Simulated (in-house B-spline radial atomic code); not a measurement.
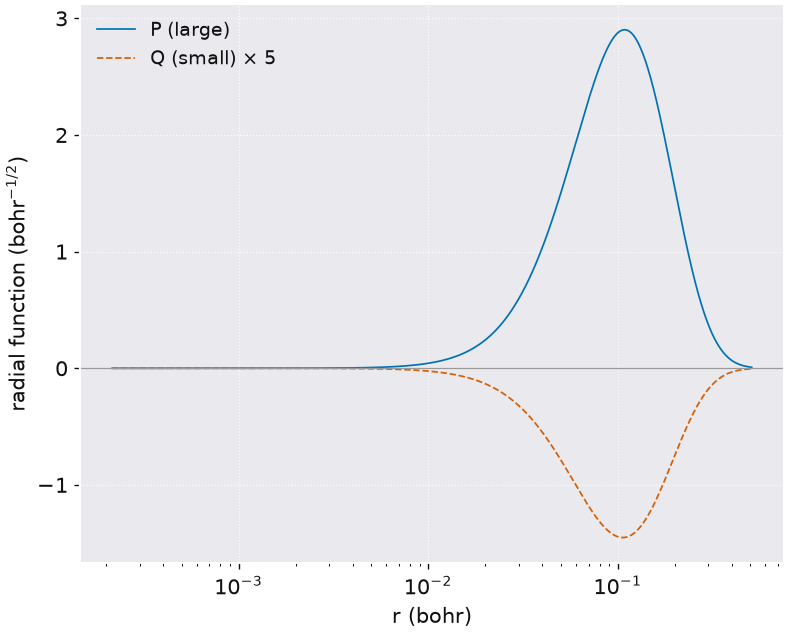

Np⁷²⁺ (Z = 93, 21 electrons) in the configuration [Ne] 3s2 3p5 3d4 (open shells shared over both j by 2j + 1). Level of theory: Dirac-Hartree-Fock, average of configuration, Fermi nucleus, basis-set limit. Computed with an in-house B-spline radial code.

```
Z = 93
electrons = 21.0
configuration = [Ne] 3s2 3p5 3d4
hamiltonian = dirac
method = hf
spin_polarised = False
nucleus = fermi
rms_radius = 5.743554869145866
mass_number = 237
atomic_mass = 237.04817164
speed_of_light = 137.035999084
```

The plot shows the large and small radial components of the 3d5/2 spinor.

> Describe it and give its main numbers.

The spinor has κ = −3: the large component has l = 2 and 0 radial nodes, the small one has l = 3. The small component carries 0.98 % of the norm; ⟨r⟩ = 0.128 bohr and the eigenvalue is −8851 eV.

The run behind this took 0.61 s of wall time on one thread (processor not recorded).
